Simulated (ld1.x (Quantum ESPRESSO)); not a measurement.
Pseudopotential generation, with input and output: Kr

System: krypton (Kr, Z = 36), core [Ar], reference valence 3d10 4s2 4p5 (an ion of charge +1), valence charge 18.
Method: PAW potential, PBEsol, fully relativistic, made with ld1.x (Quantum ESPRESSO) 7.5.

### The input
```
 &input
   title='Kr', zed=36., rel=2, dft='PBESOL', iswitch=3,
   config='[Ar] 3d10 4s2 4p5', rel_dist='average',
   nld=5, rlderiv=1.50, eminld=-9.0, emaxld=5.0, deld=0.04
 /
 &inputp
   pseudotype=3, lpaw=.true., tm=.true., lloc=-1, rcloc=1.15,
   nlcc=.true., new_core_ps=.true., rcore=0.70,
   which_augfun='PSQ', rmatch_augfun_nc=.true.,
   file_pseudopw='Kr.UPF', file_wfcaegen='ae.wfc', file_wfcncgen='nc.wfc', file_beta='beta', file_chi='chi', file_wfcusgen='us.wfc'
 /
6
4S  1  0   2.00   0.00  0.95  1.05  0.0
4S  1  0   0.00  -1.65  0.95  1.05  0.0
4P  2  1   5.00   0.00  1.05  1.35  0.0
4P  2  1   0.00  -1.00  1.05  1.35  0.0
3D  3  2  10.00   0.00  0.55  0.70  0.0
3D  3  2   0.00  -6.35  0.55  0.70  0.0
 &test
   configts(1)='3d10 4s2 4p5'
 /
```

Run as:
```bash
ld1.x < Kr.in > Kr.out
```

### Log
```
     Program LD1 v.7.5
     --------------------------- All-electron run ----------------------------

     Kr
     dirac relativistic calculation

     atomic number is 36.00
     dft =PBESOL   lsd =0 sic =0 latt =0  beta=0.20 tr2=1.0E-14
     Exchange-correlation= PBESOL
                           (   1   4  10   8   0   0   0)
     mesh =1217 r(mesh) = 101.13751 a.u. xmin = -7.00 dx = 0.01250
     1 Ry =  13.60569312 eV, c = 137.03599908

     n l j   nl                  e(Ry)          e(Ha)          e(eV)
     Spin orbit split results
     1 0 0.5 1S 1( 2.00)     -1040.3800      -520.1900    -14155.0905
     2 0 0.5 2S 1( 2.00)      -137.7508       -68.8754     -1874.1947
     2 1 0.5 2P 1( 2.00)      -124.5981       -62.2990     -1695.2432
     2 1 1.5 2P 1( 4.00)      -120.6460       -60.3230     -1641.4731
     3 0 0.5 3S 1( 2.00)       -20.2344       -10.1172      -275.3032
     3 1 0.5 3P 1( 2.00)       -15.5917        -7.7958      -212.1355
     3 1 1.5 3P 1( 4.00)       -15.0097        -7.5049      -204.2177
     3 2 1.5 3D 1( 4.00)        -6.9112        -3.4556       -94.0315
     3 2 2.5 3D 1( 6.00)        -6.8154        -3.4077       -92.7277
     4 0 0.5 4S 1( 2.00)        -2.4967        -1.2484       -33.9694
     4 1 0.5 4P 1( 1.67)        -1.4723        -0.7362       -20.0317
     4 1 1.5 4P 1( 3.33)        -1.4192        -0.7096       -19.3089
     Averaged results
     1 0     1S 1( 2.00)     -1040.3800      -520.1900    -14155.0905
     2 0     2S 1( 2.00)      -137.7508       -68.8754     -1874.1947
     2 1     2P 1( 6.00)      -121.9634       -60.9817     -1659.3964
     3 0     3S 1( 2.00)       -20.2344       -10.1172      -275.3032
     3 1     3P 1( 6.00)       -15.2037        -7.6019      -206.8570
     3 2     3D 1(10.00)        -6.8537        -3.4268       -93.2492
     4 0     4S 1( 2.00)        -2.4967        -1.2484       -33.9694
     4 1     4P 1( 5.00)        -1.4369        -0.7184       -19.5498

     final scf error:  7.3E-15 reached in  33 iterations

     Etot =   -5576.337973 Ry,   -2788.168986 Ha,  -75869.943208 eV

     Ekin =    5726.073273 Ry,    2863.036637 Ha,   77907.195757 eV
     Encl =  -13448.477224 Ry,   -6724.238612 Ha, -182975.854084 eV
     Eh   =    2334.904940 Ry,    1167.452470 Ha,   31768.000088 eV
     Exc  =    -188.838962 Ry,     -94.419481 Ha,   -2569.284969 eV

     normalization and overlap integrals

     s(1S/1S) =  1.000000  <r> =   0.0415  <r2> =    0.0023  r(max) =   0.0271
     s(2S/2S) =  1.000000  <r> =   0.1833  <r2> =    0.0397  r(max) =   0.1540
     s(2P/2P) =  1.000000  <r> =   0.1574  <r2> =    0.0304  r(max) =   0.1214
     s(2P/2P) =  1.000000  <r> =   0.1614  <r2> =    0.0318  r(max) =   0.1245
     s(3S/3S) =  1.000000  <r> =   0.5305  <r2> =    0.3237  r(max) =   0.4684
     s(3P/3P) =  1.000000  <r> =   0.5337  <r2> =    0.3335  r(max) =   0.4568
     s(3P/3P) =  1.000000  <r> =   0.5442  <r2> =    0.3466  r(max) =   0.4684
     s(3D/3D) =  1.000000  <r> =   0.5533  <r2> =    0.3774  r(max) =   0.4082
     s(3D/3D) =  1.000000  <r> =   0.5572  <r2> =    0.3827  r(max) =   0.4133
     s(4S/4S) =  1.000000  <r> =   1.5372  <r2> =    2.6958  r(max) =   1.3218
     s(4P/4P) =  1.000000  <r> =   1.8017  <r2> =    3.7583  r(max) =   1.4978
     s(4P/4P) =  1.000000  <r> =   1.8386  <r2> =    3.9139  r(max) =   1.5357

     ------------------------ End of All-electron run ------------------------

     --------------------- Generating PAW atomic setup --------------------

      Generating local potential from pseudized AE potential:
      Matching radius rcloc =   1.1500

      Local pseudo, rcloc= 1.152 Estimated cut-off energy=    18.12 Ry

      Computing core charge for nlcc:

       r > 0.71 : true rho core
      Core charge pseudized with two Bessel functions
      Integrated core pseudo-charge :  10.59

     Fully relativistic calculation: |psi|^2

     Wfc 4S LC norm =  0.99986293 SC norm =  0.00012761 missing  0.00000945
     Speed at rcutus      1.906 a.u.,  v/c =  0.013910,  (v/c)^2 =  0.00019349

     Wfc 4P LC norm =  0.99989914 SC norm =  0.00010008 missing  0.00000077
     Speed at rcutus      1.531 a.u.,  v/c =  0.011172,  (v/c)^2 =  0.00012481

     Wfc 4P LC norm =  0.99990277 SC norm =  0.00008116 missing  0.00001608
     Speed at rcutus      1.512 a.u.,  v/c =  0.011030,  (v/c)^2 =  0.00012167

     Wfc 3D LC norm =  0.99936335 SC norm =  0.00063659 missing  0.00000007
     Speed at rcutus      3.441 a.u.,  v/c =  0.025111,  (v/c)^2 =  0.00063057

     Wfc 3D LC norm =  0.99936985 SC norm =  0.00062955 missing  0.00000060
     Speed at rcutus      3.470 a.u.,  v/c =  0.025322,  (v/c)^2 =  0.00064122
      Wfc-us  4S rcutus= 1.042  Estimated cut-off energy=   108.59 Ry
      Wfc-us  4S rcutus= 1.042  Estimated cut-off energy=   109.42 Ry
      Wfc-us  4P rcutus= 1.338  Estimated cut-off energy=    40.69 Ry
      Wfc-us  4P rcutus= 1.338  Estimated cut-off energy=    40.49 Ry
      Wfc-us  4P rcutus= 1.338  Estimated cut-off energy=    41.30 Ry
      Wfc-us  4P rcutus= 1.338  Estimated cut-off energy=    41.01 Ry
      Wfc-us  3D rcutus= 0.699  Estimated cut-off energy=   237.55 Ry
      Wfc-us  3D rcutus= 0.699  Estimated cut-off energy=   237.41 Ry
      Wfc-us  3D rcutus= 0.699  Estimated cut-off energy=   240.33 Ry
      l=   2 integral=    0.000012784 r(ikk)     1.226274929

 %%%%%%%%%%%%%%%%%%%%%%%%%%%%%%%%%%%%%%%%%%%%%%%%%%%%%%%%%%%%%%%%%%%%%%%%%%%%%%
     Error in routine compute_chi (1):
     chi too large beyond r_c
 %%%%%%%%%%%%%%%%%%%%%%%%%%%%%%%%%%%%%%%%%%%%%%%%%%%%%%%%%%%%%%%%%%%%%%%%%%%%%%

     stopping ...
```

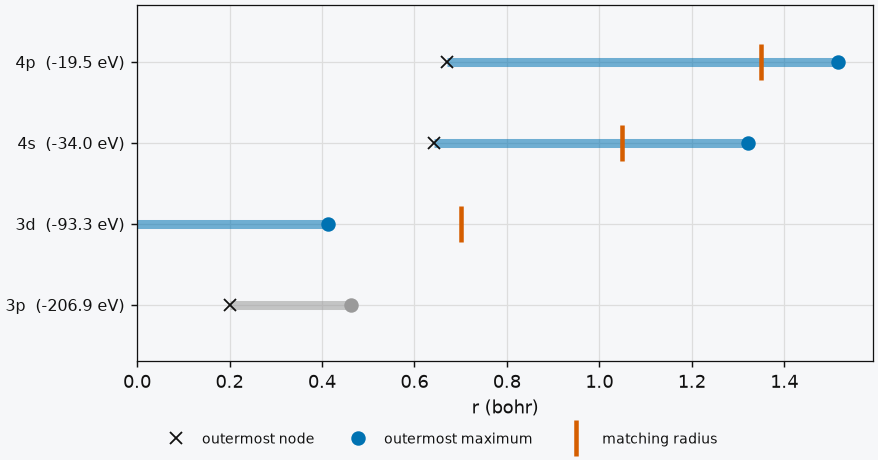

Fig. 1: Outer shells of the all-electron reference atom: each bar runs from the outermost node (or the nucleus) to the outermost maximum of u(r); the tick is the radius chosen for the pseudo-wave. Shells without a tick have no pseudo-wave of their own. Levels, nodes and maxima are from ld1.x, scalar-relativistic.

- Radii against the shells: 3d: 0.70 bohr, outside the maximum; 4s: 1.05 bohr, between node and maximum; 4p: 1.35 bohr, between node and maximum.

### What the run reported

- outcome: ended with an error
- hardware: 1 CPU thread, shared host

### What went wrong

The generator stopped with the message “compute_chi: chi too large beyond r_c”. In words: the function χ = (ε − T − V_loc)φ does not vanish beyond the cutoff radius.

Run time: the calculation behind this lasted 0.14 s of wall time on one thread (processor not recorded).
